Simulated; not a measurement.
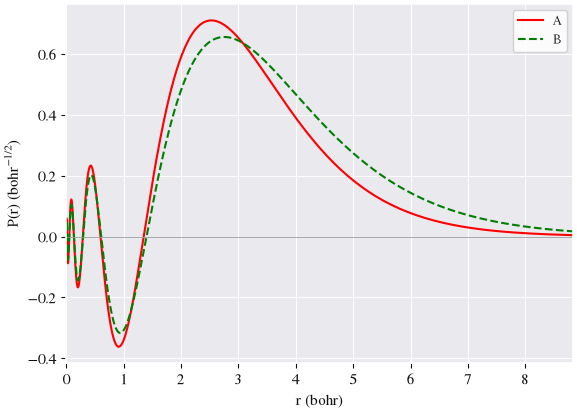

Two nuclei with the same 102 electrons, [Rn] 5f14 7s2, were computed: Lr⁺; Rf²⁺. Computed with the in-house radial solver: scalar-relativistic Kohn-Sham, LDA (Slater exchange, VWN5 correlation), spin-polarised, spherical densities, finite nucleus.

The plot shows P(r) = r R(r) of the 7s down orbital in both runs (large components where relativistic).

Q: Assign A and B.

Answer: A is Rf²⁺ (⟨r⟩ = 2.81 bohr, eigenvalue −20.7 eV); B is Lr⁺ (⟨r⟩ = 3.15 bohr, eigenvalue −11.7 eV). The larger nuclear charge pulls the orbital in.

Run times: of two timed runs behind this, the shorter needed 11 s of wall time and the longer 15 s, on one thread (processor not recorded).
